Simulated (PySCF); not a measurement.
# C5H8F3PS (SMILES CSCP(C)C(F)=C(F)F): what the fields show

Input

```
{"job": {"kind": "nmr", "xc": "PBE0", "basis": "pcSseg-1"}, "charge": 0, "multiplicity": 1}
C      2.759933    -1.043977    -0.118646
S      1.266618    -0.361738     0.645542
C      0.514272     0.340004    -0.868622
P     -1.189810     1.049740    -0.656942
C     -0.886151     2.160260     0.779569
C     -1.952844    -0.334609     0.292090
F     -2.570671    -0.011566     1.441417
C     -2.062227    -1.575231    -0.167781
F     -2.665381    -2.598548     0.417267
F     -1.509602    -1.951046    -1.318154
H      3.328511    -1.515170     0.676421
H      2.480831    -1.781727    -0.866334
H      3.339841    -0.241038    -0.566023
H      1.155042     1.147351    -1.233517
H      0.475594    -0.446618    -1.624253
H     -0.392940     1.625589     1.589679
H     -0.261448     2.985659     0.442469
H     -1.838327     2.558981     1.124162
```

Run with:

```sh
OMP_NUM_THREADS=1 python probes_run.py task.json out
```

Geometry: GFN2-xTB.

Method: PBE0/pcSseg-1, SCF density, gas phase, non-relativistic in PySCF 2.14.0.

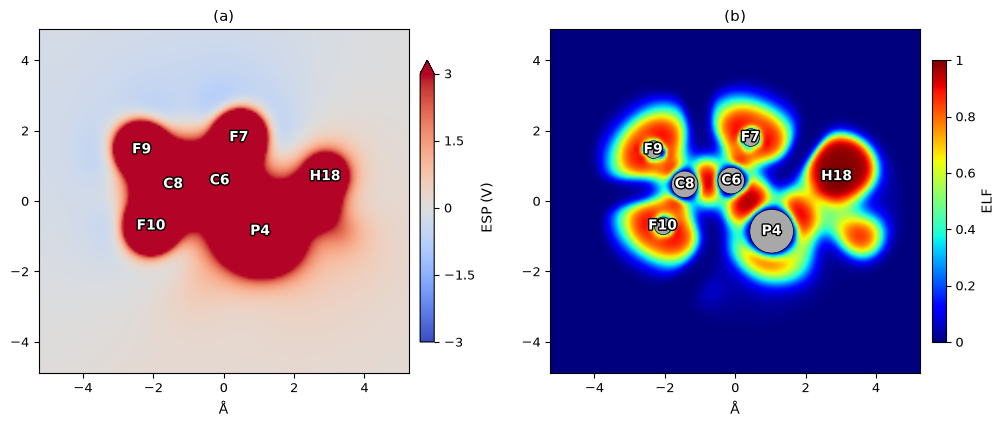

Figure 1. (a) molecular electrostatic potential; (b) ELF on the plane of atoms F9, C8 and F10. Grey discs cover the atomic cores in the ELF map.

**Describe what can be read from this map.**

The plane passes through P, C, F and H nuclei.
C–F (1.32 Å): the ELF peaks at about 0.85 between the atoms, as expected for a polar covalent bond.
C–C (1.33 Å): the ELF peaks at about 0.90 between the atoms; a multiple bond.
C–P (1.84 Å): the ELF peaks at about 0.95 between the atoms: a shared electron pair.
The ELF also peaks beside F10, F9 and F7, away from the bonds: lone-pair regions.
In this plane, outside the dense part of the molecule, the potential is most negative (−0.8 V) near F7.

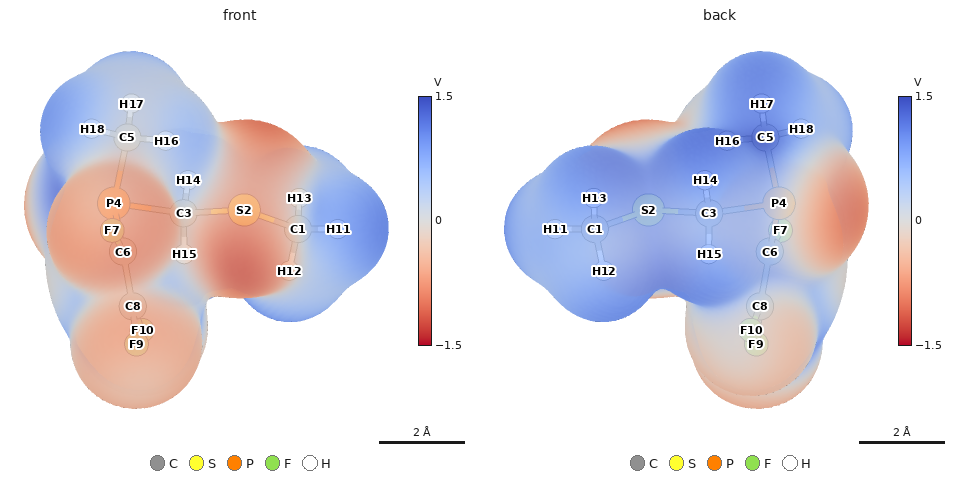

Figure 2. The electrostatic potential painted on the density surface at 0.002 e/bohr³, seen from the front and from behind; red is negative and blue positive.

**Which sites attract a positive test charge, and which a negative one?**

A positive charge is drawn to the negative regions and a negative charge to the positive ones. The most negative region (about −1.0 V) lies over S2, the most positive (about +1.2 V) over P4, H14 and H17.

**How polar is the molecule by this calculation?**

Its dipole moment is 2.73 D.

The PBE0/pcSseg-1 NMR shielding run behind this (18 atoms in its input) took 56 s (wall time) on one thread of Arm Neoverse V1, with a peak memory of 1.1 GiB. The host was shared, so the time is rough.
